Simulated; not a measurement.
# A two-dimensional sheet of Ta₂N of the M2X type: a line through an energy map, part 2 of 2

How does the energy of a two-dimensional sheet of Ta₂N of the M2X type (3 atoms in the cell) vary with thickness: height of Ta1 above Ta2, all heights scaled alike, at lattice constant a of the sheet (both vectors scaled alike) = 3.030 Å?

DFT PBE+D3(BJ), scalar-relativistic, plane waves, PAW. Earlier steps stand in the parts before.

## 8. The run at (3.030 Å, 2.398 Å)

input.yaml reads:

```yaml
crystal:
  lattice:
    - [3.03, 0.0, 0.0]
    - [-1.515, 2.6240569735, 0.0]
    - [0.0, 0.0, 30.0]
  atoms:
    - { symbol: Ta, position: [0.3333333333, 0.6666666667, 0.5399666667] }
    - { symbol: Ta, position: [0.6666666667, 0.3333333333, 0.4600333333] }
    - { symbol: "N", position: [0.0, 0.0, 0.5] }
  periodic: [true, true, false]
basis:
  ecutwfc: 420
kpoints:
  mp_grid: { grid: [15, 15, 1] }
hamiltonian:
  xc: pbe
  pseudopotentials: { kind: paw, paw: { folder: soft_1 } }
  dispersion: d3bj
scf:
  occupations: { method: gaussian, width: 0.1 }
output:
  forces: true
  stress: true
  eigenvalues: true
```

The run is started by

```sh
$ dft run input.yaml --threads 1 --pin off --max-ram 3072MiB --backend cpu --events-out ev --progress --plain --runs-dir out
```

Standard output, shortened:

```text
[...]
SCF converged after 8 iterations
Free energy (F): -20250.652529 eV
[...]
E sigma→0 (E₀):  -20250.647722 eV
Entropy (-TS):   -0.009614 eV (-3.205 meV/atom)
Fermi energy:    -4.880966 eV
[...]
--- Forces (eV/Å), atoms counted from 1 ---
  atom   1  Ta     0.00000000     0.00000000     0.09695657
  atom   2  Ta     0.00000000    -0.00000000    -0.09695657
  atom   3  N      0.00000000    -0.00000000     0.00000000
[...]
--- 2D stress c σ (N/m, compression-positive) ---
        3.537479       0.000000       0.000000
        0.000000       3.537479       0.000000
        0.000000       0.000000       0.000000
  P = ½ c Tr σ = 3.5375 N/m
--- Band table (eV; the first three rows and the last of 27) ---
  k-point 0: bands = ["-73.4523", "-73.3975", "-40.5554", "-39.8567", "-39.5867", "-39.5867", "-39.5175", "-39.5175", "-22.5332", "-13.8018", "-11.4506", "-11.4506", "-7.8129", "-5.9404", "-5.9149", "-5.4007", "-5.4007", "-3.6323", "-3.3533", "-3.3533"]
[...]
```

It took 7.5 s on 1 thread of Arm Neoverse V2, shared host; peak memory 0.47 GiB.

From the log: work function 4.88 eV.

## 9. The run at (3.030 Å, 2.439 Å)

Changes to input.yaml since step 8:

```diff
@@ -6,4 +6,4 @@
   atoms:
-    - { symbol: Ta, position: [0.3333333333, 0.6666666667, 0.5399666667] }
-    - { symbol: Ta, position: [0.6666666667, 0.3333333333, 0.4600333333] }
+    - { symbol: Ta, position: [0.3333333333, 0.6666666667, 0.54065] }
+    - { symbol: Ta, position: [0.6666666667, 0.3333333333, 0.45935] }
     - { symbol: "N", position: [0.0, 0.0, 0.5] }
```

The run is started by

```sh
$ dft run input.yaml --threads 1 --pin off --max-ram 3072MiB --backend cpu --events-out ev --progress --plain --runs-dir out
```

Standard output, shortened:

```text
Warning: RAYON_NUM_THREADS=1 ignored (pool sized by the plan → 1); use --threads N
[...]
[... 4 set-up lines as earlier in the session ...]
[...]
Crystal: 3 atoms, lattice volume = 238.527 Å³
Basis set: ecut = 420 eV, 4589 PW (Γ), exchange–correlation on 48×48×432 points (8 copies of the dense FFT grid, shifted against one another)
Bands: 20, of which v1, the nominal top of the filled ones, is band 16 counted from 1 (15 counted from 0)
[... 2 set-up lines as earlier in the session ...]
k-points: 27 of 225
[...]
SCF iter   1: F=—  HF=-20253.103730 eV  |F-HF|=—  |Δ(HF+E_count)|=         —  Δρ=5.22e-2  dr2=1.27e1  ethr=3.10e-3  ⟨swp⟩=11.7  Hψ=4212  notcnv=0
[...]
SCF iter   8: F=-20250.650801 eV  HF=-20250.650801 eV  |F-HF|=6.25e-8  |Δ(HF+E_count)|=   8.91e-7  Δρ=4.44e-6  dr2=6.47e-8  ethr=3.23e-10  ⟨swp⟩=12.6  Hψ=4796  notcnv=0
[...]
SCF converged after 8 iterations
Free energy (F): -20250.650801 eV
[...]
E sigma→0 (E₀):  -20250.643682 eV
Entropy (-TS):   -0.014238 eV (-4.746 meV/atom)
Fermi energy:    -4.894036 eV
[...]
--- Forces (eV/Å), atoms counted from 1 ---
  atom   1  Ta    -0.00000000     0.00000000    -0.16470975
  atom   2  Ta     0.00000000    -0.00000000     0.16470975
  atom   3  N      0.00000000     0.00000000     0.00000000
[...]
--- 2D stress c σ (N/m, compression-positive) ---
        1.781781       0.000000       0.000000
        0.000000       1.781781       0.000000
        0.000000       0.000000       0.000000
  P = ½ c Tr σ = 1.7818 N/m
--- Band table (eV; the first three rows and the last of 27) ---
  k-point 0: bands = ["-73.4910", "-73.4436", "-40.5591", "-39.9176", "-39.6105", "-39.6105", "-39.5506", "-39.5506", "-22.4905", "-13.7336", "-11.2912", "-11.2912", "-7.9124", "-5.9473", "-5.9338", "-5.3469", "-5.3469", "-3.7226", "-3.3559", "-3.3559"]
[...]
```

Wall time 7.8 s (1 thread of Arm Neoverse V2, shared host); peak memory 0.47 GiB.

Read from this run: work function 4.89 eV.

## 10. Point (3.030 Å, 2.480 Å)

Changes to input.yaml since step 9:

```diff
@@ -6,4 +6,4 @@
   atoms:
-    - { symbol: Ta, position: [0.3333333333, 0.6666666667, 0.54065] }
-    - { symbol: Ta, position: [0.6666666667, 0.3333333333, 0.45935] }
+    - { symbol: Ta, position: [0.3333333333, 0.6666666667, 0.5413333333] }
+    - { symbol: Ta, position: [0.6666666667, 0.3333333333, 0.4586666667] }
     - { symbol: "N", position: [0.0, 0.0, 0.5] }
@@ -24 +24,5 @@
   eigenvalues: true
+  write_density: true
+  write_potential: true
+  elf: true
+  volumetric_format: npy
```

The run is started by

```sh
$ dft run input.yaml --threads 1 --pin off --max-ram 3072MiB --backend cpu --events-out ev --progress --plain --runs-dir out
```

Standard output, shortened:

```text
Warning: RAYON_NUM_THREADS=1 ignored (pool sized by the plan → 1); use --threads N
[...]
[... 4 set-up lines as earlier in the session ...]
[...]
Crystal: 3 atoms, lattice volume = 238.527 Å³
Basis set: ecut = 420 eV, 4589 PW (Γ), exchange–correlation on 48×48×432 points (8 copies of the dense FFT grid, shifted against one another)
Bands: 20, of which v1, the nominal top of the filled ones, is band 16 counted from 1 (15 counted from 0)
[... 2 set-up lines as earlier in the session ...]
k-points: 27 of 225
[...]
SCF iter   1: F=—  HF=-20253.050936 eV  |F-HF|=—  |Δ(HF+E_count)|=         —  Δρ=5.26e-2  dr2=1.27e1  ethr=3.10e-3  ⟨swp⟩=11.3  Hψ=4072  notcnv=0
[...]
SCF iter   8: F=-20250.639628 eV  HF=-20250.639628 eV  |F-HF|=2.57e-7  |Δ(HF+E_count)|=   3.53e-6  Δρ=5.89e-6  dr2=7.92e-8  ethr=3.23e-10  ⟨swp⟩=21.9  Hψ=7818  notcnv=0
[...]
WARN: The input density's exchange-correlation potential varies sharply where the density is thin. Do not read a vacuum level from v_tot or v_xc, or from such a field of the output density. On a cell that repeats whose density bears no net charge and no dipole along the vacuum's axis use [...]
SCF converged after 8 iterations
Free energy (F): -20250.639628 eV
[...]
E sigma→0 (E₀):  -20250.631537 eV
Entropy (-TS):   -0.016182 eV (-5.394 meV/atom)
Fermi energy:    -4.925020 eV
[...]
--- Forces (eV/Å), atoms counted from 1 ---
  atom   1  Ta     0.00000000     0.00000000    -0.38097649
  atom   2  Ta     0.00000000    -0.00000000     0.38097649
  atom   3  N     -0.00000000     0.00000000     0.00000000
[...]
--- 2D stress c σ (N/m, compression-positive) ---
        0.050349      -0.000000       0.000000
        0.000000       0.050349       0.000000
        0.000000       0.000000       0.000000
  P = ½ c Tr σ = 0.0503 N/m
--- Band table (eV; the first three rows and the last of 27) ---
  k-point 0: bands = ["-73.5311", "-73.4901", "-40.5643", "-39.9762", "-39.6370", "-39.6370", "-39.5852", "-39.5852", "-22.4440", "-13.6669", "-11.1310", "-11.1310", "-8.0147", "-5.9673", "-5.9272", "-5.3007", "-5.3007", "-3.8162", "-3.3533", "-3.3533"]
[...]
```

Run time: 10 s. Hardware: 1 thread of Arm Neoverse V2, shared host; peak memory 0.47 GiB.

Read from this run: work function 4.93 eV.

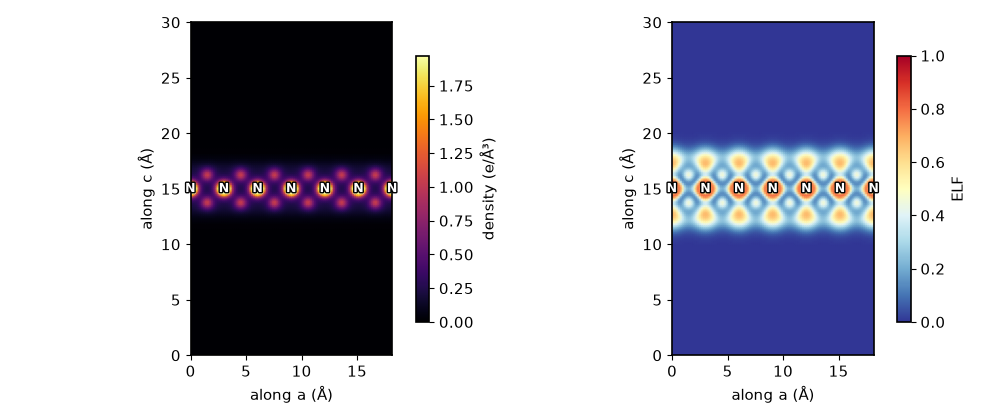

Density (left) and ELF (right) in a lattice plane of the grid's cell (edges 3.03 and 30.00 Å, at 0.000 of the third edge), which holds N. Only atoms in the plane are labelled; the density scale stops at 1.97 e/Å³. Both are smooth fields of the valence electrons: close to the nuclei they are not physical.

Outside the cores ELF peaks at 0.82 between the atoms, 1.9 Å from Ta; 0.80 in the shell around N, 0.6 Å from N; 0.67 outside the outer layer, 2.0 Å from Ta.

## 11. Variant: ecutrho_ratio 8, ecutwfc left out

Changes to input.yaml since step 10:

```diff
@@ -11,3 +11,3 @@
 basis:
-  ecutwfc: 420
+  ecutrho_ratio: 8
 kpoints:
@@ -22,7 +22,3 @@
   forces: true
+  eigenvalues: true
   stress: true
-  eigenvalues: true
-  write_density: true
-  write_potential: true
-  elf: true
-  volumetric_format: npy
```

The run is started by

```sh
$ dft run input.yaml --threads 1 --pin off --max-ram 3072MiB --backend cpu --events-out ev --progress --plain --runs-dir out
```

Standard output, shortened:

```text
Warning: RAYON_NUM_THREADS=1 ignored (pool sized by the plan → 1); use --threads N
[...]
[... 4 set-up lines as earlier in the session ...]
[...]
Crystal: 3 atoms, lattice volume = 238.527 Å³
Basis set: ecut = 420 eV, 4589 PW (Γ), exchange–correlation on 60×60×576 points (8 copies of the dense FFT grid, shifted against one another)
Bands: 20, of which v1, the nominal top of the filled ones, is band 16 counted from 1 (15 counted from 0)
[... 2 set-up lines as earlier in the session ...]
k-points: 27 of 225
[...]
SCF iter   1: F=—  HF=-20253.052161 eV  |F-HF|=—  |Δ(HF+E_count)|=         —  Δρ=5.26e-2  dr2=1.27e1  ethr=3.10e-3  ⟨swp⟩=11.9  Hψ=4299  notcnv=0
[...]
SCF iter   9: F=-20250.639628 eV  HF=-20250.639628 eV  |F-HF|=2.53e-8  |Δ(HF+E_count)|=   2.64e-7  Δρ=2.17e-6  dr2=7.16e-9  ethr=3.23e-10  ⟨swp⟩=14.5  Hψ=4053  notcnv=0
[...]
SCF converged after 9 iterations
Free energy (F): -20250.639628 eV
[...]
E sigma→0 (E₀):  -20250.631537 eV
Entropy (-TS):   -0.016181 eV (-5.394 meV/atom)
Fermi energy:    -4.924885 eV
[...]
--- Forces (eV/Å), atoms counted from 1 ---
  atom   1  Ta     0.00000000     0.00000000    -0.38097711
  atom   2  Ta     0.00000000    -0.00000000     0.38097711
  atom   3  N     -0.00000000     0.00000000     0.00000000
[...]
--- 2D stress c σ (N/m, compression-positive) ---
        0.050704       0.000000       0.000000
        0.000000       0.050704       0.000000
        0.000000       0.000000       0.000000
  P = ½ c Tr σ = 0.0507 N/m
--- Band table (eV; the first three rows and the last of 27) ---
  k-point 0: bands = ["-73.5308", "-73.4898", "-40.5641", "-39.9759", "-39.6367", "-39.6367", "-39.5850", "-39.5850", "-22.4439", "-13.6667", "-11.1309", "-11.1309", "-8.0146", "-5.9672", "-5.9272", "-5.3006", "-5.3006", "-3.8161", "-3.3531", "-3.3531"]
[...]
```

Run time: 8.2 s. Hardware: 1 thread of Arm Neoverse V2, shared host; peak memory 0.61 GiB.

| run | ending | energy change | gap (eV) | force (eV/Å) | cycles | time |
| --- | --- | --- | --- | --- | --- | --- |
| step 10 | converged | 0 | 0.00 | 0.38 | 8 | 10 s |
| variant | converged | 0.0 meV/atom | 0.00 | 0.38 | 9 | 8.2 s |

Changing the numerical grids leaves the energy as it was (0.0 meV/atom).

## 12. The line in numbers

The summary covers parts 1 to 2.

```
thickness: height of Ta1 above Ta2, all heights scaled alike (Å)  step  energy (meV/atom)  slope (meV/atom per Å)  work function of the top face (eV)
                                                           2.234     3                 56                    −702                               4.850
                                                           2.275     4                 31                    −509                               4.869
                                                           2.316     6                 14                    −326                               4.882
                                                           2.357     7                3.9                    −163                               4.882
                                                           2.398     8                  0                     −32                               4.881
                                                           2.439     9                0.6                      55                               4.894
                                                           2.480    10                4.3                     127                               4.925
```

Energies count from the lowest point of the line. Slopes come from the forces (and the stress, where the cell changes), not from differences of energies.

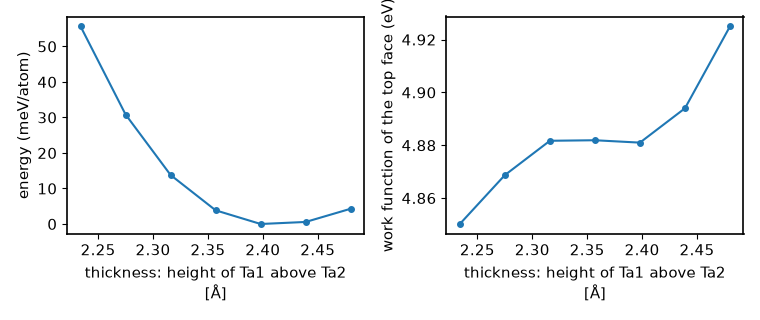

Energy and work function of the top face along the line.

```csv
run,outcome
"step 5, run with xc revpbe, n_extra_bands 32 (against step 4)",converged; the largest force goes from 1.53 to 1.68 eV/Å
"step 11, run with ecutrho_ratio 8, ecutwfc left out (against step 10)",0.0 meV/atom
```

In words: Along the line the energy is lowest at 2.398 Å. A fit to energies and slopes at the lowest point and its two neighbours puts the minimum at 2.4113 Å, with a curvature of about 2200 meV/atom per Å². The highest point computed, at 2.234 Å, lies 56 meV/atom above the lowest. This is one cut through a surface in two coordinates; the map's lowest point lies off it. Spin-orbit coupling is left out for Ta. Spin polarisation is off in the runs that give these values; a magnetic solution could lie lower.
